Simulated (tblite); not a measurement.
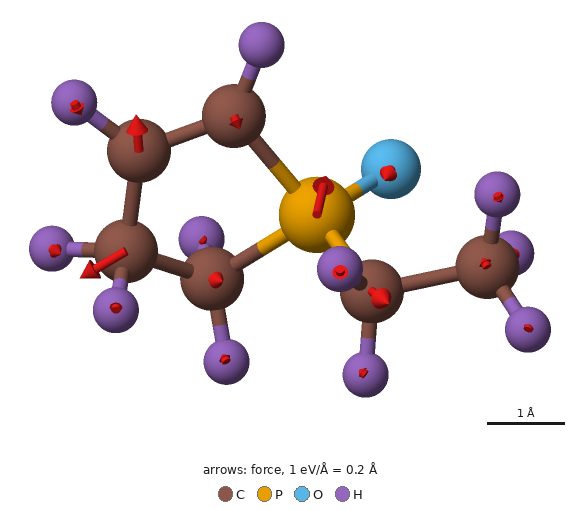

Starting geometry of C6H11OP with the computed forces as red arrows. The picture is a ball-and-stick view, seen at a tilt.

These are results of tblite 0.8.0, GFN2-xTB geometry optimisation, gas phase, not measurements. 

Q: What follows when this structure is relaxed?

A: It isn't relaxed: the largest force vector, on the P atom, is 4.41 eV/Å. The final displacements have little in common with the starting forces (cosine between the two patterns 0.10). The atom that moves furthest after the best rigid fit is an H atom (0.95 Å). By element the largest moves are H 0.95 Å, O 0.46 Å, C 0.40 Å, P 0.32 Å. Near-neighbour distances that change, for instance: C–P 1.764 → 1.844 Å, C–C 1.446 → 1.500 Å, C–H 1.131 → 1.090 Å, C–H 1.117 → 1.080 Å. Among the angles between lasting bonds that change: P–C–H 115.8° → 106.6°, P–C–C 98.1° → 106.2°, O–P–C 110.5° → 117.9°. Among other motions, torsion angles change about C–P by about 45°. Over 104 geometry steps the energy falls by 16.8 kcal/mol. The run took 0.78 s on 1 thread of Arm Neoverse V1, on a shared host.
